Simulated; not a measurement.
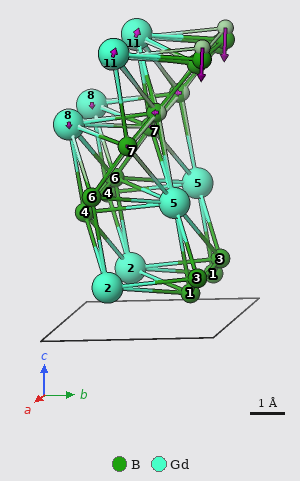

This is a constrained relaxation of a slab of composition GdB2 (cut from the P6/mmm phase). The starting structure is drawn faded, the final one solid; purple arrows show the displacements, 3 times their true length.

The picture is a ball-and-stick view of the 2 × 1 repeat of the cell, outlined in the plane, without the vacuum, seen slightly off an axis.

The slab is the (1 0 1) face of GdB2. 6 atoms are held fixed.

The calculation used DFT PBE+U, scalar-relativistic, plane waves, PAW. (plane-wave cutoff 420 eV; k-point mesh 9 × 6 × 1; occupations gaussian; smearing width 0.1 eV; U Gd 6.0 eV; collinear spin; dipole correction; atoms relaxed in a fixed cell; force threshold 0.03 eV/Å; at most 70 steps)

Question: Which element moves most?

Answer: Boron: up to 0.35 Å, against 0.11 Å for gadolinium.

Question: Describe the change and its energy.

Answer: The atom that moves furthest is a B atom (0.35 Å along the normal (−c)). Largest moves by element: B 0.35 Å, Gd 0.11 Å. The lattice vectors keep their values. Near-neighbour distances that change, for instance: B–Gd 2.751 → 2.485 Å, Gd–Gd 3.309 → 3.449 Å, B–B 1.910 → 1.792 Å, B–Gd 2.751 → 2.830 Å. Bond angles that change, for instance: B–B–B 120.0° → 134.9°, Gd–B–Gd 92.0° → 103.1°, Gd–B–B 69.7° → 79.0°. The energy falls by 0.612 eV per cell of the calculation in 4 geometry steps. Largest force component: 2.7 eV/Å at the start, 0.026 eV/Å at the end.

Timing: the PBE+U relaxation behind this (12 atoms in its input) took 9.3 min on 4 threads of Arm Neoverse V1, with a peak memory of 2 GiB. The command was `dft run input.yaml --threads 4 --pin off --max-ram 10240MiB --backend cpu --events-out ev --progress --plain --runs-dir out`. The host was shared, so the time is rough. The program was a development build.
